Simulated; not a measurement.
# Work function of Ni(533)

A slab of Ni(533) between vacuum on both sides (PBE-D3(BJ), 24 × 8 k-points in the plane). The curve is the electrostatic potential energy of an electron, averaged over planes parallel to the surface; zero is the Fermi level.

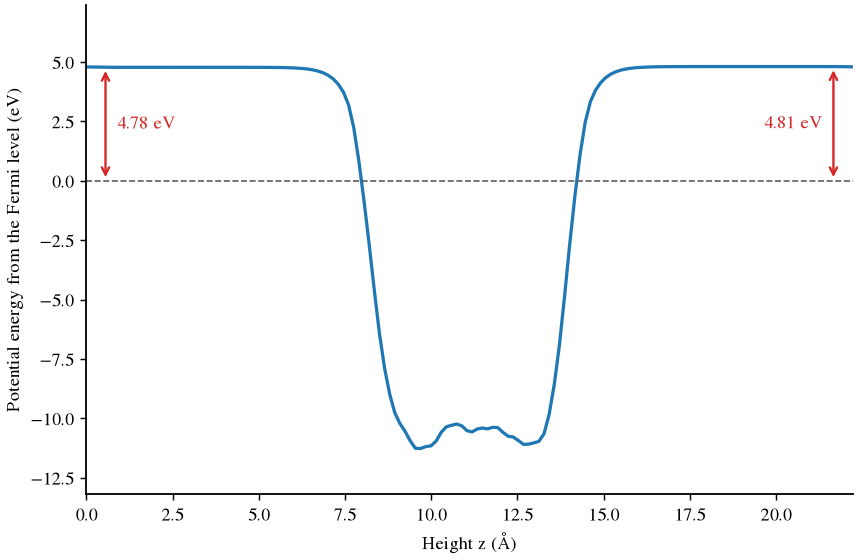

Away from the slab the potential is flat, and its height above the Fermi level is the work function: 4.81 eV on the upper face and 4.78 eV on the lower one. The difference of 0.03 eV is the step that the slab's dipole makes between its two sides. Near the atoms the curve depends on how their cores are smoothed; only its flat parts count here.

Values given without a source come from calculations.

Cost of the run (SCF and DOS, PBE-D3(BJ), spin-polarised, Ni, 11 atoms, k-mesh 24×8×1, cutoff 420 eV): 29 min of wall time on 4 threads of Arm Neoverse N1, shared host.
